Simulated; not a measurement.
## Geometry relaxation, with input and output: GeF$_{4}$ (charge +1)

GeF$_{4}$, charge +1, multiplicity 2, computed with HF/3-21G, UHF.

The geometry was optimised with HF/3-21G. Figures and captions count atoms from 1; the log counts them from 0 in places.

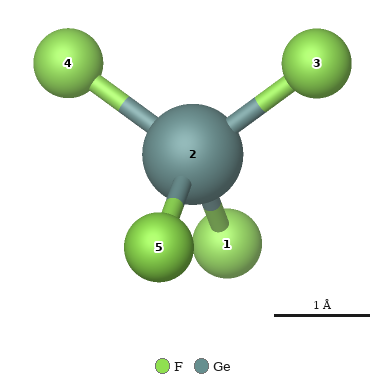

*The input geometry (ball-and-stick view, seen at a tilt; atoms are numbered from 1 in the order of the input). Sticks mark near contacts.*

Bond lengths as drawn: F–Ge 1.66 Å.

Input file
```yaml
crystal:
  periodic: [false, false, false]
  atoms:
    - {symbol: F, position_ang: [-0.446066, 0.093673, 1.596225]}
    - {symbol: Ge, position_ang: [0.000000, 0.000002, 0.000000]}
    - {symbol: F, position_ang: [1.254402, -1.075160, -0.161812]}
    - {symbol: F, position_ang: [-1.291585, -0.516189, -0.906111]}
    - {symbol: F, position_ang: [0.483249, 1.497684, -0.528301]}
basis:
  gaussian:
    orbitals: 3-21G.json
total_charge: 1
magnetization:
  spin_polarized: true
  initial_magnetization: 1
hamiltonian:
  xc: hf
relax: {}
```

Command:
```bash
dft run input.yaml --threads 1 --pin off --max-ram 3480MiB --events-out events.jsonl --progress --plain --runs-dir runs
```

Log
```
The last accepted step is kept in runs//last_step.txt (removed where the run ends without a failure and the disk answers)
Functional definition: HF
  name "HF"
  exchange = exact_x
  correlation = 0
617 factors; integrals over basis functions are off by at most 1.9e-5 eV
mean field evaluation 1: about -66951.5736 eV, gradient 3.4e1 eV
mean field evaluation 2: about -66951.5967 eV, gradient 3.4e1 eV
mean field evaluation 4: about -66955.6181 eV, gradient 3.8e0 eV
mean field evaluation 8: about -66956.3105 eV, gradient 1.9e0 eV
mean field evaluation 16: about -66956.6928 eV, gradient 2.1e-2 eV
mean field evaluation 32: about -66957.4411 eV, gradient 5.1e-5 eV
mean field evaluation 64: about -66957.4411 eV, gradient 1.2e-2 eV
mean field evaluation 96: about -66955.7487 eV, gradient 9.2e0 eV
mean field evaluation 128: about -66956.3373 eV, gradient 1.8e-1 eV
mean field evaluation 160: about -66956.1182 eV, gradient 3.3e0 eV
mean field evaluation 192: about -66955.6321 eV, gradient 3.8e0 eV
mean field evaluation 224: about -66953.9691 eV, gradient 1.8e1 eV
mean field evaluation 256: about -66955.4838 eV, gradient 1.7e0 eV
mean field evaluation 288: about -66957.4411 eV, gradient 3.6e-3 eV
mean field -66957.44112497 eV, -2460.6405759590 hartree, gradient 1.2e-10 eV, S^2 0.751756; 8 other end points of the search recorded, 0 dependent functions left out
the calculation of the forces begins
reference -66957.44112497 eV, -2460.6405759590 hartree; 34, 33 occupied and 25, 26 virtual orbitals, 617 factors
WARN: the results are in doubt because the forces break the atoms' symmetry
relax step   1: F+E_penalty+E_count = -66957.44112497 eV  Δ(F+E_penalty+E_count) = +0.000e0 eV  max|allowed force component| = 9.640e0 eV/Å  Δτ_max = 0.0000 Å  (858 SCF iters, accepted)
these checks for a lower state are left out or cut short: starts, cluster_reference, orbital_swaps, neighbouring_geometries, increment
617 factors; integrals over basis functions are off by at most 3.0e-5 eV
mean field -66958.53761390 eV, -2460.6808711839 hartree, gradient 3.4e-6 eV, S^2 0.751513; 0 other end points of the search recorded, 0 dependent functions left out
the calculation of the forces begins
reference -66958.53761390 eV, -2460.6808711839 hartree; 34, 33 occupied and 25, 26 virtual orbitals, 617 factors
relax step   2: F+E_penalty+E_count = -66958.53761390 eV  Δ(F+E_penalty+E_count) = -1.096e0 eV  max|allowed force component| = 5.068e0 eV/Å  Δτ_max = 0.0977 Å  (54 SCF iters, accepted)
these checks for a lower state are left out or cut short: starts, cluster_reference, orbital_swaps, neighbouring_geometries, increment
617 factors; integrals over basis functions are off by at most 7.2e-5 eV
mean field evaluation 320: about -66959.1975 eV, gradient 9.5e-6 eV
mean field -66959.19751695 eV, -2460.7051221735 hartree, gradient 1.9e-8 eV, S^2 0.751477; 0 other end points of the search recorded, 0 dependent functions left out
the calculation of the forces begins
reference -66959.19751695 eV, -2460.7051221735 hartree; 34, 33 occupied and 25, 26 virtual orbitals, 617 factors
relax step   3: F+E_penalty+E_count = -66959.19751695 eV  Δ(F+E_penalty+E_count) = -6.599e-1 eV  max|allowed force component| = 1.193e0 eV/Å  Δτ_max = 0.1932 Å  (89 SCF iters, accepted)
these checks for a lower state are left out or cut short: starts, cluster_reference, orbital_swaps, neighbouring_geometries, increment
617 factors; integrals over basis functions are off by at most 8.3e-5 eV
mean field -66959.30492089 eV, -2460.7090691957 hartree, gradient 5.4e-9 eV, S^2 0.751470; 0 other end points of the search recorded, 0 dependent functions left out
the calculation of the forces begins
reference -66959.30492089 eV, -2460.7090691957 hartree; 34, 33 occupied and 25, 26 virtual orbitals, 617 factors
relax step   4: F+E_penalty+E_count = -66959.30492089 eV  Δ(F+E_penalty+E_count) = -1.074e-1 eV  max|allowed force component| = 3.788e-1 eV/Å  Δτ_max = 0.0532 Å  (91 SCF iters, accepted)
these checks for a lower state are left out or cut short: starts, cluster_reference, orbital_swaps, neighbouring_geometries, increment
617 factors; integrals over basis functions are off by at most 7.8e-5 eV
mean field -66959.31980897 eV, -2460.7096163224 hartree, gradient 8.9e-6 eV, S^2 0.751505; 0 other end points of the search recorded, 0 dependent functions left out
the calculation of the forces begins
reference -66959.31980897 eV, -2460.7096163224 hartree; 34, 33 occupied and 25, 26 virtual orbitals, 617 factors
relax step   5: F+E_penalty+E_count = -66959.31980897 eV  Δ(F+E_penalty+E_count) = -1.489e-2 eV  max|allowed force component| = 1.260e-1 eV/Å  Δτ_max = 0.0562 Å  (48 SCF iters, accepted)
these checks for a lower state are left out or cut short: starts, cluster_reference, orbital_swaps, neighbouring_geometries, increment
617 factors; integrals over basis functions are off by at most 9.1e-5 eV
mean field evaluation 352: about -66959.2600 eV, gradient 1.7e-5 eV
mean field -66959.25996433 eV, -2460.7074170726 hartree, gradient 4.7e-6 eV, S^2 0.751508; 0 other end points of the search recorded, 0 dependent functions left out
the calculation of the forces begins
reference -66959.25996433 eV, -2460.7074170726 hartree; 34, 33 occupied and 25, 26 virtual orbitals, 617 factors
relax step   6: F+E_penalty+E_count = -66959.25996433 eV  Δ(F+E_penalty+E_count) = +5.984e-2 eV  max|allowed force component| = 1.903e0 eV/Å  Δτ_max = 0.0384 Å  (53 SCF iters, rejected (line search))
these checks for a lower state are left out or cut short: starts, cluster_reference, orbital_swaps, neighbouring_geometries, increment
617 factors; integrals over basis functions are off by at most 8.4e-5 eV
mean field -66959.32174445 eV, -2460.7096874502 hartree, gradient 6.4e-6 eV, S^2 0.751491; 0 other end points of the search recorded, 0 dependent functions left out
the calculation of the forces begins
reference -66959.32174445 eV, -2460.7096874502 hartree; 34, 33 occupied and 25, 26 virtual orbitals, 617 factors
relax step   7: F+E_penalty+E_count = -66959.32174445 eV  Δ(F+E_penalty+E_count) = -1.935e-3 eV  max|allowed force component| = 5.977e-2 eV/Å  Δτ_max = 0.0161 Å  (45 SCF iters, accepted)
these checks for a lower state are left out or cut short: starts, cluster_reference, orbital_swaps, neighbouring_geometries, increment
617 factors; integrals over basis functions are off by at most 8.7e-5 eV
mean field -66959.32174218 eV, -2460.7096873666 hartree, gradient 7.5e-6 eV, S^2 0.751498; 0 other end points of the search recorded, 0 dependent functions left out
the calculation of the forces begins
reference -66959.32174218 eV, -2460.7096873666 hartree; 34, 33 occupied and 25, 26 virtual orbitals, 617 factors
relax step   8: F+E_penalty+E_count = -66959.32174218 eV  Δ(F+E_penalty+E_count) = +2.275e-6 eV  max|allowed force component| = 5.246e-2 eV/Å  Δτ_max = 0.0246 Å  (50 SCF iters, rejected (line search))
these checks for a lower state are left out or cut short: starts, cluster_reference, orbital_swaps, neighbouring_geometries, increment
617 factors; integrals over basis functions are off by at most 8.5e-5 eV
mean field evaluation 384: about -66959.3220 eV, gradient 1.8e-5 eV
mean field -66959.32204437 eV, -2460.7096984720 hartree, gradient 8.0e-6 eV, S^2 0.751495; 0 other end points of the search recorded, 0 dependent functions left out
the calculation of the forces begins
reference -66959.32204437 eV, -2460.7096984720 hartree; 34, 33 occupied and 25, 26 virtual orbitals, 617 factors
relax step   9: F+E_penalty+E_count = -66959.32204437 eV  Δ(F+E_penalty+E_count) = -2.999e-4 eV  max|allowed force component| = 2.540e-3 eV/Å  Δτ_max = 0.0120 Å  (45 SCF iters, accepted)
617 factors; integrals over basis functions are off by at most 8.5e-5 eV
mean field evaluation 416: about -66959.3180 eV, gradient 8.4e-3 eV
mean field evaluation 448: about -66959.1984 eV, gradient 8.5e-1 eV
mean field evaluation 480: about -66953.9987 eV, gradient 4.0e1 eV
```

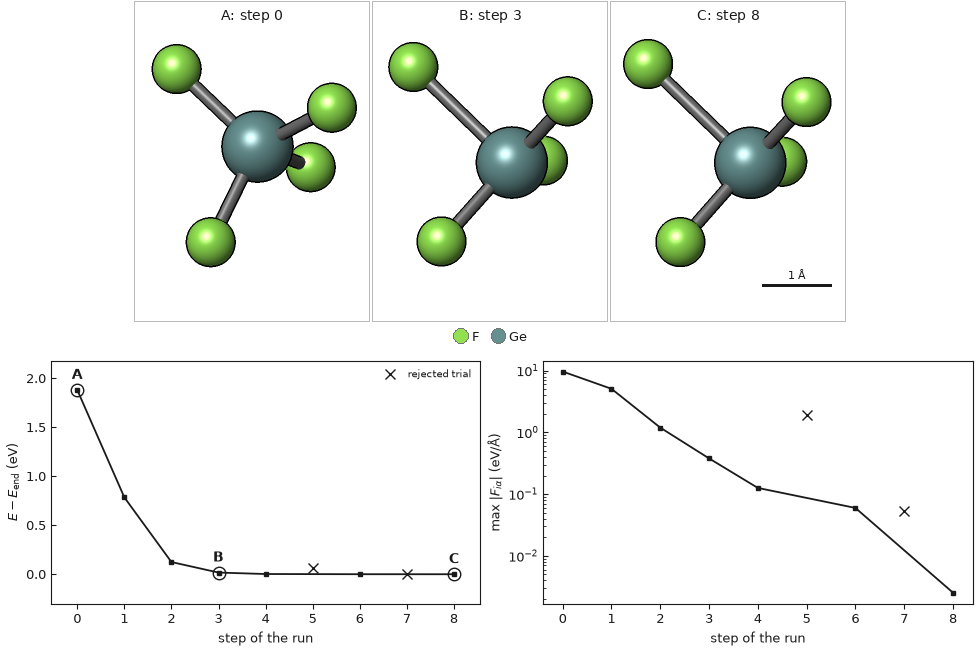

*Frames of the relaxation (ball-and-stick view, seen at a tilt) above the curves, on which the letters mark them (the first geometry is step 0 here and step 1 in the log).*

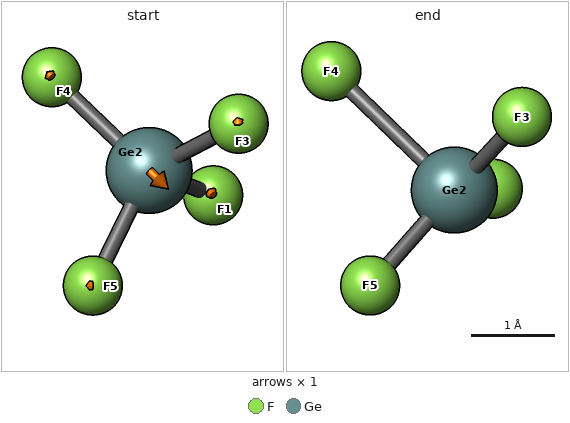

*Before (left) and after (right) the relaxation, at one scale (ball-and-stick view, seen at a tilt). The orange arrows give the displacements, at true length.*

After 8 geometry steps the energy has fallen by 1.881 eV. Largest force component: 9.6 eV/Å at the start, 0.0025 eV/Å at the end. The line search rejected the trial steps at points 5, 7 (counted from 0) and went back. The atom that moves furthest after the best rigid fit is Ge2 (0.35 Å). By element the largest moves are Ge 0.35 Å, F 0.13 Å. Among the contacts that change: Ge2–F4 1.660 → 2.114 Å, F1–Ge2 1.660 → 1.638 Å. Among the angles that change: F1–Ge2–F4 109.5° → 92.0°, F3–Ge2–F4 109.5° → 95.6°, F1–Ge2–F3 109.5° → 119.6°. (Atoms are counted from 1 in the order of the input.)

```
mean field -66959.32204437 eV, -2460.7096984720 hartree, gradient 8.2e-6 eV, S^2 0.751495; 5 other end points of the search recorded, 0 dependent functions left out
the calculation of the forces begins
reference -66959.32204437 eV, -2460.7096984720 hartree; 34, 33 occupied and 25, 26 virtual orbitals, 617 factors
Total energy: -66959.32204437 eV, -2460.7096984720 hartree
Atom 0 at    -0.565978     0.056231     1.585684 Å, force     0.000551     0.000064    -0.000709 eV/Å
Atom 1 at     0.275982     0.108648     0.182010 Å, force    -0.000555    -0.000077     0.000624 eV/Å
Atom 2 at     1.244553    -1.146303    -0.227427 Å, force     0.000782    -0.002503     0.000437 eV/Å
Atom 3 at    -1.396181    -0.551120    -0.931250 Å, force    -0.000047    -0.000024    -0.000071 eV/Å
Atom 4 at     0.441624     1.532553    -0.609016 Å, force    -0.000730     0.002540    -0.000282 eV/Å
Dipole moment:    -0.139433    -0.056288    -0.101766 e Å
```

Trajectory as extended XYZ (Å, eV, eV/Å), 9 frames, from step=1 to step=9
```
5
Properties=species:S:1:pos:R:3:forces:R:3 step=1 energy=-66957.44112
F    -0.4461    0.0937    1.5962   -0.7960  -0.3593  -0.8473
Ge    0.0000    0.0000    0.0000    9.6403   3.8280   6.5888
F     1.2544   -1.0752   -0.1618   -1.0307  -0.0925  -0.5277
F    -1.2916   -0.5162   -0.9061   -6.9404  -2.7584  -4.7609
F     0.4832    1.4977   -0.5283   -0.8732  -0.6178  -0.4529
5
Properties=species:S:1:pos:R:3:forces:R:3 step=2 energy=-66958.53761
F    -0.4866    0.0831    1.6072   -0.4023  -0.2397  -0.8363
Ge    0.0774    0.0305    0.0512    5.0683   2.0210   3.5233
F     1.2561   -1.1067   -0.1844   -0.8171   0.1064  -0.3041
F    -1.3163   -0.5250   -0.9158   -3.2449  -1.2831  -2.1800
F     0.4694    1.5181   -0.5582   -0.6040  -0.6045  -0.2028
5
Properties=species:S:1:pos:R:3:forces:R:3 step=3 energy=-66959.19752
F    -0.5853    0.0516    1.5936    0.4443   0.0169  -0.8163
Ge    0.2313    0.0909    0.1513    1.1928   0.4986   0.9908
F     1.2328   -1.1659   -0.2401   -0.4482   0.6074   0.1822
F    -1.3010   -0.5152   -0.8794   -1.1273  -0.4408  -0.7226
F     0.4222    1.5387   -0.6254   -0.0617  -0.6822   0.3659
5
Properties=species:S:1:pos:R:3:forces:R:3 step=4 energy=-66959.30492
F    -0.5857    0.0481    1.5704    0.0519   0.0227   0.0504
Ge    0.2723    0.1067    0.1761    0.1798   0.0780   0.1690
F     1.2336   -1.1525   -0.2362    0.0813  -0.0012   0.0210
F    -1.3500   -0.5317   -0.8920   -0.3788  -0.1497  -0.2540
F     0.4298    1.5293   -0.6182    0.0658   0.0503   0.0136
5
Properties=species:S:1:pos:R:3:forces:R:3 step=5 energy=-66959.31981
F    -0.5706    0.0531    1.5734   -0.0881  -0.0085   0.1260
Ge    0.2688    0.1050    0.1712    0.1048   0.0417   0.0720
F     1.2505   -1.1414   -0.2241    0.0535  -0.1066  -0.0536
F    -1.3978   -0.5494   -0.9155   -0.0616  -0.0272  -0.0613
F     0.4490    1.5327   -0.6050   -0.0086   0.1006  -0.0831
5
Properties=species:S:1:pos:R:3:forces:R:3 step=6 energy=-66959.25996 accepted=F
F    -0.5880    0.0507    1.5933   -0.2399  -0.0081   0.4481
Ge    0.2650    0.1092    0.2091    1.4326   0.1584  -1.9026
F     1.2678   -1.1444   -0.2485   -0.9625   1.0423   0.5496
F    -1.4085   -0.5537   -0.9233    0.0560   0.0216   0.0339
F     0.4637    1.5382   -0.6306   -0.2862  -1.2142   0.8710
5
Properties=species:S:1:pos:R:3:forces:R:3 step=7 energy=-66959.32174
F    -0.5744    0.0526    1.5779    0.0379   0.0085  -0.0200
Ge    0.2804    0.1099    0.1812   -0.0598  -0.0145   0.0242
F     1.2490   -1.1447   -0.2283    0.0084  -0.0084   0.0037
F    -1.4014   -0.5512   -0.9210    0.0113   0.0022  -0.0086
F     0.4463    1.5335   -0.6098    0.0022   0.0122   0.0007
5
Properties=species:S:1:pos:R:3:forces:R:3 step=8 energy=-66959.32174 accepted=F
F    -0.5584    0.0598    1.5951   -0.0104  -0.0050  -0.0134
Ge    0.2727    0.1081    0.1849    0.0525   0.0096  -0.0427
F     1.2394   -1.1486   -0.2279   -0.0278   0.0363   0.0165
F    -1.3899   -0.5508   -0.9423   -0.0092  -0.0010   0.0123
F     0.4361    1.5315   -0.6097   -0.0050  -0.0399   0.0273
5
Properties=species:S:1:pos:R:3:forces:R:3 step=9 energy=-66959.32204
F    -0.5660    0.0562    1.5857    0.0006   0.0001  -0.0007
Ge    0.2760    0.1086    0.1820   -0.0006  -0.0001   0.0006
F     1.2446   -1.1463   -0.2274    0.0008  -0.0025   0.0004
F    -1.3962   -0.5511   -0.9313    0.0000   0.0000  -0.0001
F     0.4416    1.5326   -0.6090   -0.0007   0.0025  -0.0003
```

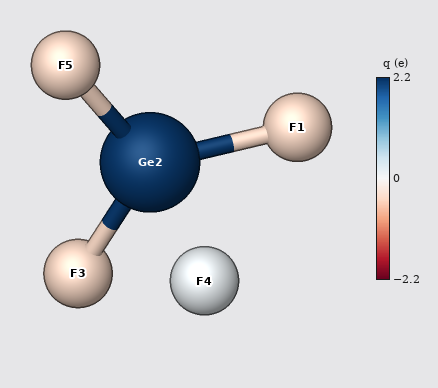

*Mulliken charges, as the colour of each atom (ball-and-stick view, seen at a tilt; atoms are numbered from 1 in the order of the input; Mulliken charges depend strongly on the basis).*

By element: F −0.42 to +0.12 and Ge +2.12 e.

Results in brief

```json
{"quantity": "outcome", "value": "converged"}
{"quantity": "total energy", "value": "−2460.709698 hartree"}
{"quantity": "basis functions", "value": "59"}
{"quantity": "largest force", "value": "0.003 eV/Å"}
{"quantity": "⟨S²⟩", "value": "0.751"}
{"quantity": "SCF solution under orbital rotations", "value": "stable"}
{"quantity": "hardware", "value": "1 thread of Arm Neoverse V2, 24 GiB of memory available, shared host"}
{"quantity": "wall time", "value": "29 s"}
{"quantity": "peak memory", "value": "0.22 GiB"}
```
